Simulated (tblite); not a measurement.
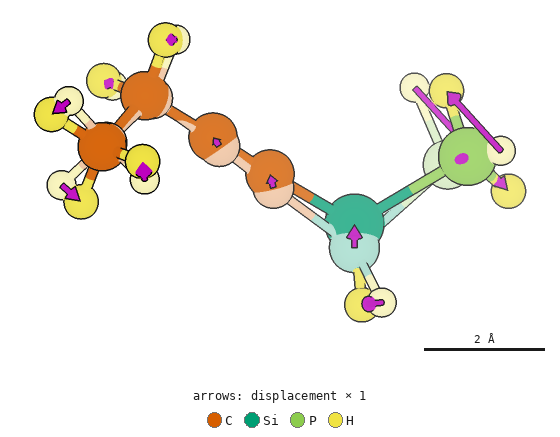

This is a relaxation of C4H8PSi (multiplicity 2). The starting structure is drawn faded, the final one solid; purple arrows show the displacements, at their true length. The two geometries are superimposed by the best rigid fit.

A ball-and-stick model, seen at a tilt.

Method: GFN2-xTB geometry optimisation, gas phase in tblite. 

Q: Atoms of which element are displaced furthest, and by how much?

A: Hydrogen: up to 2.35 Å, against 0.93 Å for phosphorus.

Q: Describe the change and its energy.

A: The largest move after the best rigid fit is that of an H atom, 2.35 Å. By element the largest moves are H 2.35 Å, P 0.93 Å, Si 0.42 Å, C 0.24 Å. Near-neighbour distances that change, for instance: H–P 1.452 → 1.384 Å, C–C 1.487 → 1.530 Å, P–Si 2.194 → 2.233 Å, C–H 1.129 → 1.094 Å. Among the angles between lasting bonds that change: Si–P–H 111.3° → 95.2°, H–P–H 106.6° → 92.5°, Si–P–H 108.1° → 95.7°. Among other motions, groups turn about P–Si by about 145°, C–C by about 25°. After 170 geometry steps the energy has fallen by 80.9 kJ/mol. The run took 1.2 s on 1 thread of Arm Neoverse V1, with other jobs on the host.
